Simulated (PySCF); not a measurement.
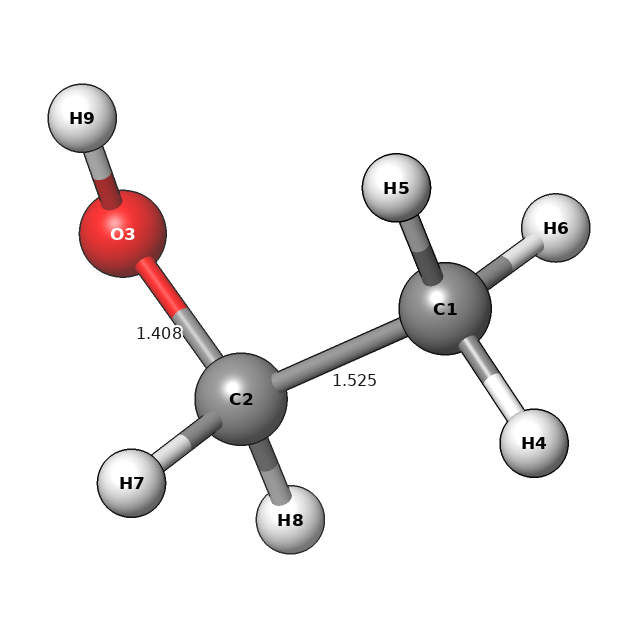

The numbers beside the sticks are distances in Å. Sticks don't show bond order. The geometry was computed by an optimisation with GFN2-xTB. No frequency run is at hand to confirm it as a minimum.

**Which of the marked bonds are single, double, triple or aromatic?**

C1–C2 single; C2–O3 single.

**Write the SMILES.**

CCO

The PBE0/pcSseg-1 NMR shielding run behind this (9 atoms in its input) took 4.2 s of wall time on one thread (processor not recorded).
